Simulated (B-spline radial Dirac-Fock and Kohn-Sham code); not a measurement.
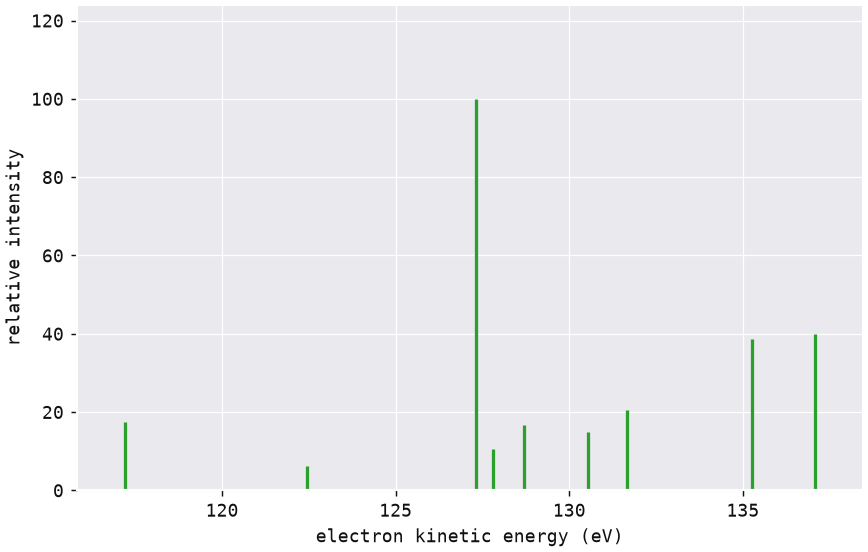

**Figure.** The Auger multiplet of an N7 hole with both final holes in O45, as sticks. Kinetic energies count from the vacuum level; very weak lines are left out. Lines are named by their largest jj component, which in light atoms can differ from the customary names. It refers to neutral Th, configuration [Rn] 6d2 7s2. Computed with a B-spline radial atomic code: Dirac–Fock ΔSCF energies in intermediate coupling of the two holes, Coulomb rates, valence shells as spectators.

Summarise the result.

The strongest line is N7-O4O5 J=4 at 127.3 eV (38 % of the multiplet), followed by N7-O5O5 J=4 at 137.1 eV (15 %), N7-O5O5 J=2 at 135.3 eV (15 %), N7-O5O5 J=0 at 131.7 eV (7.8 %). The lines shown span 117.2 eV to 137.1 eV.
